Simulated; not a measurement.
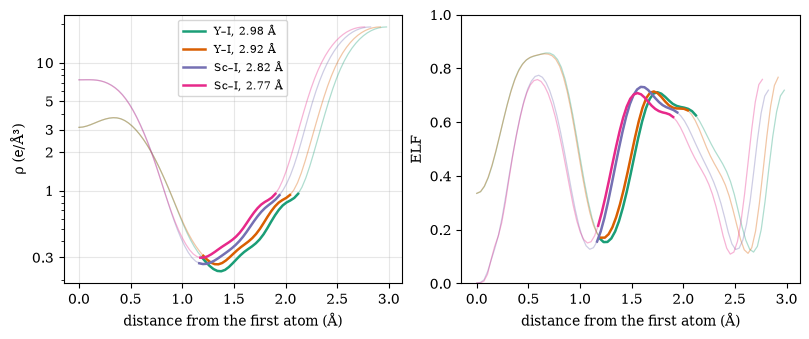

The picture shows: YScI6. Valence pseudo-density and electron localisation function along straight lines between neighbouring atoms. Thin, pale parts lie inside the atomic spheres.

Space group Amm2 (the run itself found Cm); a cell that goes back to a database of computed crystals (as listed there, or changed since), not necessarily the ambient phase; started from the MoWO6-8 prototype, which need not be the ambient phase.

Computed with an electronic-structure code, DFT, PBEsol, plane waves, PAW.

In a PAW calculation such maps are meaningful between the atoms, not at the nuclei.

```
CELL_PARAMETERS angstrom
-0.00084 0.00000 11.55610
0.00000 -8.26644 0.00000
8.29520 0.00000 0.00058
ATOMIC_POSITIONS crystal
Y 0.50000 0.00000 0.00041
Y 0.50000 0.50000 0.50041
Sc 0.00002 0.00000 0.03007
Sc 0.00002 0.50000 0.53007
I 0.00000 0.25337 0.24784
I 0.00000 0.75337 0.74784
I 0.00000 0.74663 0.24784
I 0.00000 0.24663 0.74784
I 0.50002 0.24984 0.24899
I 0.50002 0.74984 0.74899
I 0.50002 0.75016 0.24899
I 0.50002 0.25016 0.74899
I 0.24248 0.50000 0.48792
I 0.24248 0.00000 0.98792
I 0.75754 0.50000 0.48793
I 0.75754 0.00000 0.98793
```

> Compare the contacts.

Y–I (2.98 Å): ρ is about 0.27 e/Å³ halfway; the ELF is about 0.40 at the midpoint (a closed-shell, largely ionic contact).
Y–I (2.92 Å): the density is about 0.3 e/Å³ at the midpoint; the ELF is about 0.40 at the midpoint (an ionic contact with no shared pair).
Sc–I (2.82 Å): ρ at the midpoint is about 0.32 e/Å³, with its minimum of 0.27 e/Å³ about 1.2 Å from Sc; the ELF peaks at about 0.75 in the valence shell of I, 1.2 Å from its nucleus, and is about 0.55 at the midpoint.
Sc–I (2.77 Å): the density is about 0.36 e/Å³ at the midpoint; the ELF is about 0.55 at the midpoint.

Timing: the PBEsol relaxation behind this (8 atoms in its input) took 3.2 min of wall time on 4 threads of Intel Xeon at 2.5 GHz (Skylake/Cascade Lake), with a peak memory of 1.1 GiB. Command: `dft run input.yaml --threads 4 --pin off --max-ram 4608MiB --backend cpu --events-out ev --progress --plain --runs-dir out`. The host was shared with other jobs. The program was a development build.
